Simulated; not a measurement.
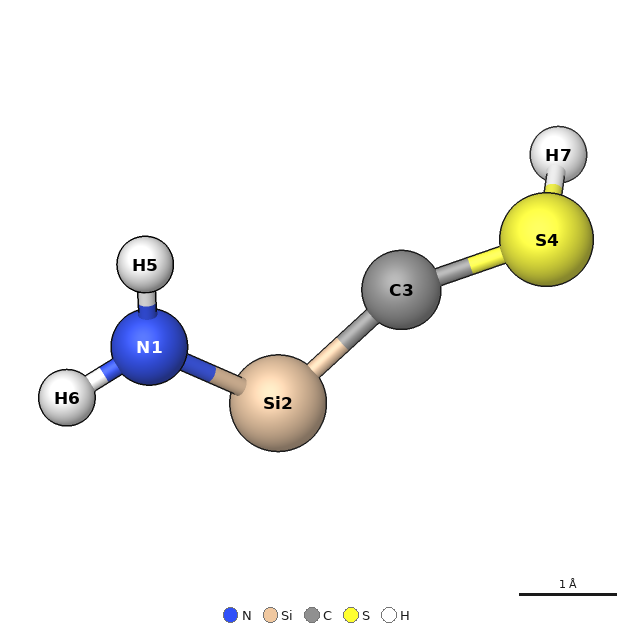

Orthographic view with a scale bar. The computed structure is the end point of a PBE0-D4/def2-TZVP optimisation. No frequency run is at hand to confirm it as a minimum.

Give an XYZ file in the frame of the picture: x to the right, y up, z towards the viewer, origin at the mean of the atomic positions.

```xyz
7
CH3NSSi
N   -1.63  -0.49   0.51
Si  -0.29  -1.08  -0.38
C    0.98   0.10  -0.26
S    2.49   0.62  -0.20
H   -1.67   0.36   1.04
H   -2.48  -1.02   0.55
H    2.61   1.50  -1.26
```

Timing: the PBE0-D4/def2-TZVP run behind this (7 atoms in its input) took 46 s on 2 threads of Arm Neoverse V1. The host was shared, and the program was a development build.
